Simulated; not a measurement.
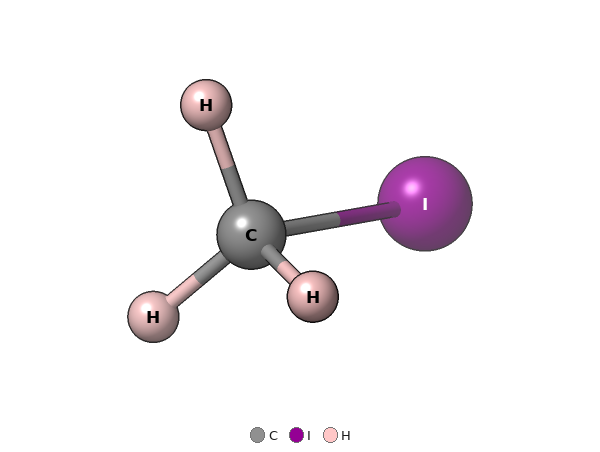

(Drawn from a calculation with the program.)

Orthographic view. Depth is shown by fading: the farther an atom, the more it takes the colour of the background. Geometry: atoms displaced at random (about 0.07 Å) from a stationary point of GFN2-xTB.

Write the InChI string.

Answer. InChI=1S/CH3I/c1-2/h1H3

Timing: the CCSD(T)/def2-TZVPP run behind this (5 atoms in its input) took 43 s of wall time on 4 threads (processor not recorded). The program was a development build.
